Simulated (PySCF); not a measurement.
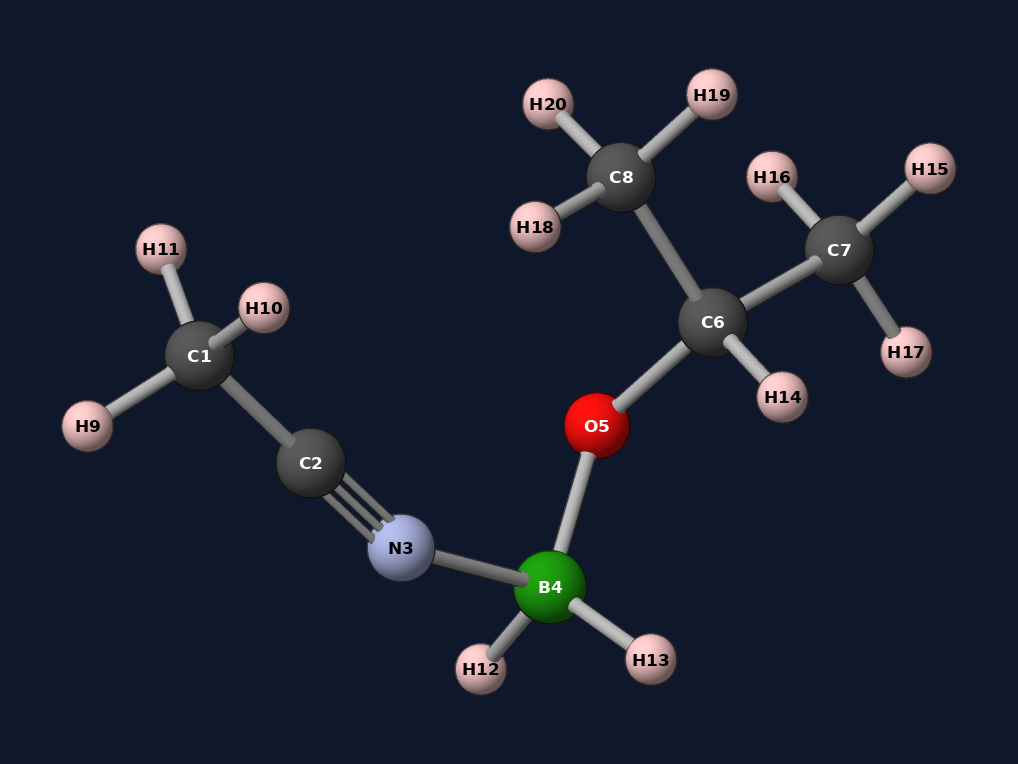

The questions are on isotropic NMR shieldings of the C atoms. Geometry: an image of a reaction path computed with GFN2-xTB, not a minimum. Properties computed with GIAO PBE0/pcSseg-1 NMR shielding, non-relativistic, gas phase (PySCF 2.14.0).

### Which C atom is the most shielded (lowest chemical shift)?

C1 (183.9 ppm).

### Which C atom is the least shielded (highest chemical shift)?

C2 (58.1 ppm).

### How wide is the range of C shifts?

125.8 ppm.

Give the isotropic NMR shieldings of the C atoms atom by atom.

| atom | σ (ppm) |
| --- | --- |
| C1 | 183.9 |
| C2 | 58.1 |
| C6 | 110.0 |
| C7 | 157.9 |
| C8 | 160.2 |

The PBE0/pcSseg-1 NMR shielding run behind this (20 atoms in its input) took 30 s on one thread of Intel Xeon Platinum 8488C, with a peak memory of 0.89 GiB. The host was shared, so the time is rough.
